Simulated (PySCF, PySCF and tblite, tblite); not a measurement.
# C₈H₃FN₂: telling isomers apart by computed NMR, part 3 of 3

PySCF and tblite. Atoms count from 0. Earlier steps stand in the parts before.

## 16. Averages, isomer E: properties at PBE0/6-31G*

What the job is given:

```
{"job": {"study": "conf", "smiles": "N#Cc1cccc(F)c1C#N", "search": {"seed": 4565, "n_embed": 45, "ff_keep": 10, "window": 2.5, "nmax": 6, "temps": [250, 298.15, 350], "t_ref": 298.15, "order": 0.002}, "level": {"nmr": {"xc": "PBE0", "basis": "6-31G*"}}, "kind": "conf"}, "charge": 0, "multiplicity": 1}
N      3.170031    -1.521654    -0.050357
C      2.109017    -1.091791    -0.036640
C      0.783503    -0.591920    -0.021645
C     -0.291564    -1.475568    -0.058087
C     -1.587674    -0.989921    -0.043957
C     -1.827239     0.374027     0.006709
C     -0.756890     1.250476     0.043191
F     -0.995822     2.566835     0.092144
C      0.561511     0.795512     0.030597
C      1.651386     1.698293     0.068488
N      2.531607     2.429241     0.099460
H     -0.099801    -2.536867    -0.098017
H     -2.418526    -1.677403    -0.072101
H     -2.830218     0.770268     0.018050
```

The log of the run:

```text
conformer  sym    E(xTB)   E(DFT)   G(298.15 K)  weight  dipole/D
    1     Cs      0.000    0.000    0.000   1.0000    7.073

mean shielding (ppm) by class
class atoms           250 K   298.15 K      350 K
  0 N  0            -23.087    -23.087    -23.087
  1 C  1             90.301     90.301     90.301
  2 C  2             80.614     80.614     80.614
  3 C  3              71.88      71.88      71.88
  4 C  4             68.466     68.466     68.466
  5 C  5             80.525     80.525     80.525
  6 C  6             35.663     35.663     35.663
  7 F  7            287.568    287.568    287.568
  8 C  8             92.645     92.645     92.645
  9 C  9             93.526     93.526     93.526
 10 N  10           -30.583    -30.583    -30.583
 11 H  11            24.853     24.853     24.853
 12 H  12            24.717     24.717     24.717
 13 H  13            25.148     25.148     25.148
```

Wall time 39 s (1 thread of Arm Neoverse N1, shared host). This counts the runs that the step sums up.

The search (ETKDG and KDG, MMFF94s, GFN2-xTB) embedded 45 structures, kept 1 distinct ones after the force field and 1 after xTB; 1 was carried on (window 2.5 kcal/mol at the search's own energies). Energies: PBE0/6-31G* with D3(BJ).

Conformer by conformer (298 K):

| no. | group | mirror pair | ΔE xTB | ΔE DFT | ΔG | weight (%) | μ (D) | A, B, C (GHz) |
| --- | --- | --- | --- | --- | --- | --- | --- | --- |
| 1 | Cs | no | 0.00 | 0.00 | 0.00 | 100.0 | 7.07 | 1.55, 1.17, 0.67 |

Energies in kcal/mol. ΔG holds xTB vibrations and rotation, symmetry numbers and mirror pairs.

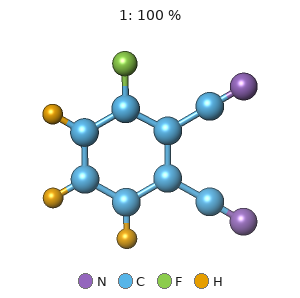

The one conformer.

Shifts against references run at the same level (1H TMS 32.41, 13C TMS 196.4, 15N NH3 261.4, 19F CFCl3 192.5 ppm of shielding), by class of atoms, at 298 K:

| atoms | environment | average |
| --- | --- | --- |
| C6 | aromatic carbon bearing fluorine | 160.7 |
| C4 | aromatic CH | 127.9 |
| C3 | aromatic CH | 124.5 |
| C5 | aromatic CH | 115.9 |
| C2 | substituted aromatic carbon | 115.8 |
| C1 | nitrile carbon | 106.1 |
| C8 | substituted aromatic carbon | 103.7 |
| C9 | nitrile carbon | 102.9 |
| H12 | hydrogen on an aromatic CH | 7.70 |
| H11 | hydrogen on an aromatic CH | 7.56 |
| H13 | hydrogen on an aromatic CH | 7.26 |
| N10 | nitrile nitrogen | 292.0 |
| N0 | nitrile nitrogen | 284.5 |
| F7 | aryl fluorine | -95.0 |

Effective distances for nuclear Overhauser effects, ⟨r⁻⁶⟩^(−1/6) over all pairs of two classes (Å): H11···H12 2.47; H12···H13 2.48.

## 17. Shieldings, isomer A, conformer 1: CAM-B3LYP/cc-pVDZ

What the job is given:

```
{"job": {"xc": "CAM-B3LYP", "basis": "cc-pVDZ", "grid": 1, "kind": "nmr", "pop": false}, "charge": 0, "multiplicity": 1}
N      3.204947    -1.361988    -0.644035
C      2.138136    -0.985613    -0.436513
C      0.809175    -0.542799    -0.180283
C     -0.226736    -1.476092    -0.087347
C     -1.524645    -1.063716     0.161038
C     -1.772391     0.292143     0.314913
F     -3.017202     0.691667     0.553404
C     -0.775395     1.246726     0.230233
C      0.531608     0.828714    -0.020079
C      1.576238     1.794106    -0.111525
N      2.408412     2.584505    -0.182493
H     -0.005147    -2.529394    -0.211685
H     -2.337455    -1.774297     0.235775
H     -1.010222     2.295564     0.356430
```

The log of the run:

```text
final grid: 64400 points
cycle   1  E = -515.5810014416  dE =  2.483e+00  |g| = 8.308e-01  |ddm| = 8.304e+00
cycle   2  E = -515.2645768562  dE =  3.164e-01  |g| = 1.507e+00  |ddm| = 3.279e+00
cycle   3  E = -515.7445315649  dE = -4.800e-01  |g| = 1.348e-01  |ddm| = 2.043e+00
cycle   4  E = -515.7468681107  dE = -2.337e-03  |g| = 8.647e-02  |ddm| = 2.956e-01
cycle   5  E = -515.7484280678  dE = -1.560e-03  |g| = 1.277e-02  |ddm| = 1.322e-01
cycle   6  E = -515.7484617632  dE = -3.370e-05  |g| = 4.459e-03  |ddm| = 2.575e-02
cycle   7  E = -515.7484665619  dE = -4.799e-06  |g| = 6.703e-04  |ddm| = 8.368e-03
cycle   8  E = -515.7484667367  dE = -1.748e-07  |g| = 2.929e-04  |ddm| = 1.983e-03
cycle   9  E = -515.7484667572  dE = -2.048e-08  |g| = 1.693e-04  |ddm| = 6.505e-04
cycle  10  E = -515.7484667635  dE = -6.378e-09  |g| = 6.066e-05  |ddm| = 2.792e-04
cycle  11  E = -515.7484667645  dE = -9.969e-10  |g| = 2.148e-05  |ddm| = 1.341e-04
converged SCF energy = -515.7484667645

GIAO shielding tensors (ppm)
atom      isotropic    diamagn.    paramagn.     s11        s22        s33       span
  0 N      -24.410     344.520    -368.930   -170.953   -145.354    243.078    414.030
  1 C       87.251     268.186    -180.934    -22.598    -10.302    294.655    317.253
  2 C       80.721     251.645    -170.924    -14.823     80.205    176.781    191.605
  3 C       58.752     254.888    -196.137    -42.595     38.182    180.669    223.265
  4 C       76.389     257.928    -181.538     -7.010     55.854    180.324    187.334
  5 C       31.214     253.062    -221.848    -53.969     41.234    106.378    160.346
  6 F      297.160     470.645    -173.486    217.066    289.768    384.645    167.579
  7 C       74.487     257.190    -182.704     -6.785     54.300    175.945    182.730
  8 C       73.014     251.814    -178.799    -25.129     71.162    173.010    198.139
  9 C       87.584     268.093    -180.509    -22.084    -10.529    295.366    317.449
 10 N      -27.533     344.281    -371.815   -168.693   -154.659    240.751    409.444
 11 H       23.936      30.112      -6.176     20.587     23.187     28.035      7.448
 12 H       24.440      29.002      -4.562     21.188     24.518     27.614      6.426
 13 H       24.344      30.258      -5.914     20.762     23.748     28.522      7.760
```

Wall time 42 s (1 thread of Arm Neoverse N1, shared host).

Key values: HOMO -9.24 eV, LUMO -1.31 eV; dipole 5.71 D.

## 18. Averages, isomer A: properties at CAM-B3LYP/cc-pVDZ

What the job is given:

```
{"job": {"study": "conf", "smiles": "N#Cc1ccc(F)cc1C#N", "search": {"seed": 4565, "n_embed": 45, "ff_keep": 10, "window": 2.5, "nmax": 6, "temps": [250, 298.15, 350], "t_ref": 298.15, "order": 0.002}, "level": {"nmr": {"xc": "CAM-B3LYP", "basis": "cc-pVDZ", "grid": 1}, "alter": {"geometry": "GFN1-xTB"}, "change": "CAM-B3LYP/cc-pVDZ; grid level 1; GFN1-xTB geometries"}, "kind": "conf"}, "charge": 0, "multiplicity": 1}
N      3.204947    -1.361988    -0.644035
C      2.138136    -0.985613    -0.436513
C      0.809175    -0.542799    -0.180283
C     -0.226736    -1.476092    -0.087347
C     -1.524645    -1.063716     0.161038
C     -1.772391     0.292143     0.314913
F     -3.017202     0.691667     0.553404
C     -0.775395     1.246726     0.230233
C      0.531608     0.828714    -0.020079
C      1.576238     1.794106    -0.111525
N      2.408412     2.584505    -0.182493
H     -0.005147    -2.529394    -0.211685
H     -2.337455    -1.774297     0.235775
H     -1.010222     2.295564     0.356430
```

The log of the run:

```text
conformer  sym    E(xTB)   E(DFT)   G(298.15 K)  weight  dipole/D
    1     Cs      0.000    0.000    0.000   1.0000    5.712

mean shielding (ppm) by class
class atoms           250 K   298.15 K      350 K
  0 N  0             -24.41     -24.41     -24.41
  1 C  1             87.251     87.251     87.251
  2 C  2             80.721     80.721     80.721
  3 C  3             58.752     58.752     58.752
  4 C  4             76.389     76.389     76.389
  5 C  5             31.214     31.214     31.214
  6 F  6             297.16     297.16     297.16
  7 C  7             74.487     74.487     74.487
  8 C  8             73.014     73.014     73.014
  9 C  9             87.584     87.584     87.584
 10 N  10           -27.534    -27.534    -27.534
 11 H  11            23.936     23.936     23.936
 12 H  12             24.44      24.44      24.44
 13 H  13            24.344     24.344     24.344
```

It took 43 s on 1 thread of Arm Neoverse N1, shared host. This counts the runs that the step sums up.

Against the first level, at 298 K (shieldings, ppm; largest changes first):

| atoms | PBE0/6-31G* | CAM-B3LYP/cc-pVDZ | change |
| --- | --- | --- | --- |
| F6 | 287.8 | 297.2 | +9.4 |
| C8 | 80.3 | 73.0 | -7.3 |
| C2 | 87.0 | 80.7 | -6.3 |
| C3 | 64.8 | 58.8 | -6.1 |
| C5 | 36.6 | 31.2 | -5.4 |
| C4 | 80.7 | 76.4 | -4.3 |
| N10 | -23.4 | -27.5 | -4.1 |
| C7 | 78.6 | 74.5 | -4.1 |
| N0 | -20.8 | -24.4 | -3.6 |
| C1 | 90.1 | 87.3 | -2.8 |

Weights: from PBE0/6-31G* energies 1: 100 %; from CAM-B3LYP/cc-pVDZ energies 1: 100 % (with a dispersion term where the level has one and the same thermal terms, so they don't follow from the SCF energies alone). Times: 53 s and 43 s.

## 19. Assigning the signals

What the job is given:

```
{"job": {"study": "set", "relation": "regioisomers", "members": [{"smiles": "[N:1]#[C:2][c:3]1[cH:4][cH:5][c:6]([F:7])[cH:8][c:9]1[C:10]#[N:11]"}, {"smiles": "[N:1]#[C:2][c:3]1[cH:4][cH:5][cH:6][c:7]([C:8]#[N:9])[c:10]1[F:11]"}, {"smiles": "[N:1]#[C:2][c:3]1[cH:4][cH:5][c:6]([F:7])[c:8]([C:9]#[N:10])[cH:11]1"}, {"smiles": "[N:1]#[C:2][c:3]1[cH:4][cH:5][c:6]([C:7]#[N:8])[c:9]([F:10])[cH:11]1"}, {"smiles": "[N:1]#[C:2][c:3]1[cH:4][cH:5][cH:6][c:7]([F:8])[c:9]1[C:10]#[N:11]"}], "charge": 0, "search": {"seed": 4565, "n_embed": 45, "ff_keep": 10, "window": 2.5, "nmax": 6, "temps": [250, 298.15, 350], "t_ref": 298.15, "order": 0.002}, "level": {"nmr": {"xc": "PBE0", "basis": "6-31G*"}}, "dp4": {"C": [2.5, 10], "H": [0.15, 10]}, "second_levels": [{"nmr": {"xc": "CAM-B3LYP", "basis": "cc-pVDZ", "grid": 1}, "wide": true, "alter": {"geometry": "GFN1-xTB"}, "change": "CAM-B3LYP/cc-pVDZ; grid level 1; GFN1-xTB geometries"}], "kind": "set"}, "charge": 0, "multiplicity": 1}
N      3.195680    -1.343711    -0.641541
C      2.131753    -0.974237    -0.434668
C      0.807556    -0.542791    -0.180079
C     -0.223249    -1.476660    -0.087719
C     -1.517336    -1.061645     0.160155
C     -1.772016     0.293573     0.314887
F     -3.028261     0.693854     0.555046
C     -0.773432     1.246738     0.229744
C      0.528954     0.825781    -0.019853
C      1.572955     1.779261    -0.111940
N      2.407244     2.559849    -0.183922
H      0.000624    -2.525140    -0.212071
H     -2.327989    -1.768752     0.234965
H     -1.003160     2.293407     0.354830
```

The log of the run:

```text
isomer  G rel   conformers  SMILES
A     0.819      1   N#Cc1ccc(F)cc1C#N
B     1.831      1   N#Cc1cccc(C#N)c1F
C     0.000      1   N#Cc1ccc(F)c(C#N)c1
D     0.496      1   N#Cc1ccc(C#N)c(F)c1
E     2.125      1   N#Cc1cccc(F)c1C#N

signals of isomer A at the second level: probabilities [0.9393, 0.0, 0.0, 0.05977, 0.00093]
```

The 5 candidates (regioisomers), with energies and dipoles from their ensembles above, at 298 K; shieldings at PBE0/6-31G*:

| isomer | SMILES | conformers | ΔE | ΔG | μ rms (D) |
| --- | --- | --- | --- | --- | --- |
| A | N#Cc1ccc(F)cc1C#N | 1 | 0.84 | 0.82 | 5.95 |
| B | N#Cc1cccc(C#N)c1F | 1 | 1.33 | 1.83 | 5.27 |
| C | N#Cc1ccc(F)c(C#N)c1 | 1 | 0.00 | 0.00 | 3.77 |
| D | N#Cc1ccc(C#N)c(F)c1 | 1 | 0.44 | 0.50 | 1.20 |
| E | N#Cc1cccc(F)c1C#N | 1 | 2.08 | 2.12 | 7.07 |

Energies in kcal/mol.

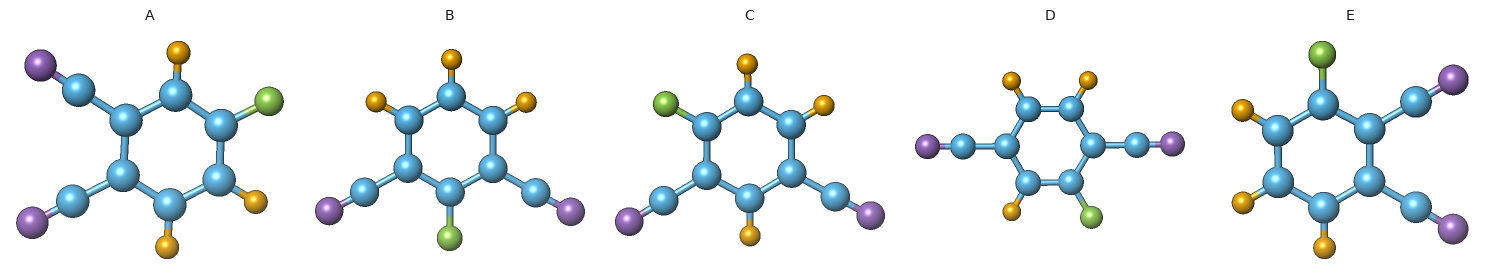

The leading conformer of each candidate.

The signals of isomer A, computed at a second level (CAM-B3LYP/cc-pVDZ on GFN1-xTB geometries), stand in for a spectrum. The test takes 8 C values, 3 H values (hydrogens on carbon alone). Each candidate's shieldings are matched to them as sorted lists by a straight-line fit, or by a shift alone where signals are few or close (slope 1; a small slope inflates the errors), and the errors are weighed by Student-t tails (C: width 2.5 ppm, H: width 0.15 ppm).

| candidate | C slope | C mean error | C largest | H slope | H mean error | H largest | P(C) | P(H) | P(all) |
| --- | --- | --- | --- | --- | --- | --- | --- | --- | --- |
| A | 0.96 | 1.1 | 1.9 | 1.00 | 0.04 | 0.06 | 92.3 | 47.9 | 93.9 |
| B | 1.12 | 4.1 | 13.7 | 1.00 | 0.18 | 0.28 | 0.0 | 1.4 | 0.0 |
| C | 1.10 | 4.0 | 13.5 | 1.00 | 0.21 | 0.32 | 0.0 | 0.4 | 0.0 |
| D | 1.01 | 1.6 | 5.2 | 1.00 | 0.05 | 0.08 | 7.3 | 38.6 | 6.0 |
| E | 1.01 | 2.2 | 6.6 | 1.00 | 0.10 | 0.16 | 0.4 | 11.7 | 0.1 |

Errors in ppm, probabilities in per cent.

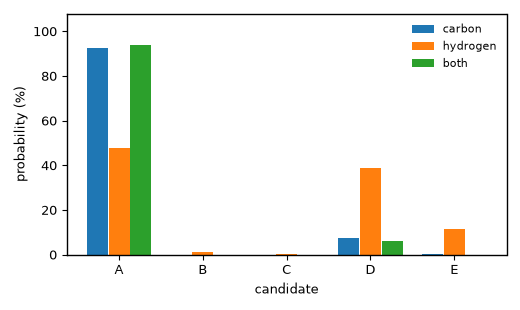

Probabilities for the signals of isomer A.

## 20. Results

This closing draws on all 3 parts.

```
                                               quantity                                                       value
                                   conformers, isomer A        1; the first in weight is no. 1 (Cs), 100 % at 298 K
                      root-mean-square dipole, isomer A                                                      5.95 D
            averaged 13C shifts, isomer A (PBE0/6-31G*)  159.8, 131.5, 117.8, 116.1, 115.7, 109.3, 106.3, 106.0 ppm
             averaged 1H shifts, isomer A (PBE0/6-31G*)                                        7.85, 7.33, 7.25 ppm
            averaged 19F shifts, isomer A (PBE0/6-31G*)                                                   -95.2 ppm
                                   conformers, isomer B       1; the first in weight is no. 1 (C2v), 100 % at 298 K
                      root-mean-square dipole, isomer B                                                      5.27 D
            averaged 13C shifts, isomer B (PBE0/6-31G*)                       162.8, 133.1, 118.9, 104.0, 101.1 ppm
             averaged 1H shifts, isomer B (PBE0/6-31G*)                                              7.85, 7.34 ppm
            averaged 19F shifts, isomer B (PBE0/6-31G*)                                                   -90.3 ppm
                                   conformers, isomer C        1; the first in weight is no. 1 (Cs), 100 % at 298 K
                      root-mean-square dipole, isomer C                                                      3.77 D
            averaged 13C shifts, isomer C (PBE0/6-31G*)  162.2, 135.5, 133.1, 113.8, 107.3, 105.7, 103.8, 100.9 ppm
             averaged 1H shifts, isomer C (PBE0/6-31G*)                                        7.96, 7.89, 7.17 ppm
            averaged 19F shifts, isomer C (PBE0/6-31G*)                                                   -88.8 ppm
                                   conformers, isomer D        1; the first in weight is no. 1 (Cs), 100 % at 298 K
                      root-mean-square dipole, isomer D                                                      1.20 D
            averaged 13C shifts, isomer D (PBE0/6-31G*)  160.4, 130.7, 123.4, 117.5, 113.8, 107.6, 104.5, 102.8 ppm
             averaged 1H shifts, isomer D (PBE0/6-31G*)                                        7.78, 7.52, 7.33 ppm
            averaged 19F shifts, isomer D (PBE0/6-31G*)                                                   -96.1 ppm
                                   conformers, isomer E        1; the first in weight is no. 1 (Cs), 100 % at 298 K
                      root-mean-square dipole, isomer E                                                      7.07 D
            averaged 13C shifts, isomer E (PBE0/6-31G*)  160.7, 127.9, 124.5, 115.9, 115.8, 106.1, 103.7, 102.9 ppm
             averaged 1H shifts, isomer E (PBE0/6-31G*)                                        7.70, 7.56, 7.26 ppm
            averaged 19F shifts, isomer E (PBE0/6-31G*)                                                   -95.0 ppm
                                  lowest in free energy                    C, D, within 0.5 kcal/mol of one another
signals of A (CAM-B3LYP/cc-pVDZ on GFN1-xTB geometries)                                            best fit A, 94 %
```

What this shows: The search found one conformer for isomer A in the window, so the averages are its own values. The search found one conformer for isomer B in the window, so the averages are its own values. The search found one conformer for isomer C in the window, so the averages are its own values. The search found one conformer for isomer D in the window, so the averages are its own values. The search found one conformer for isomer E in the window, so the averages are its own values. Going from PBE0/6-31G* to CAM-B3LYP/cc-pVDZ moves F6 of isomer A most, by 9.4 ppm of raw shielding (the geometries differ too). The test names the right isomer, A, with 94 %. The stand-in spectrum is computed, so it shares conformers and some errors with the candidates; a measured one would test harder.
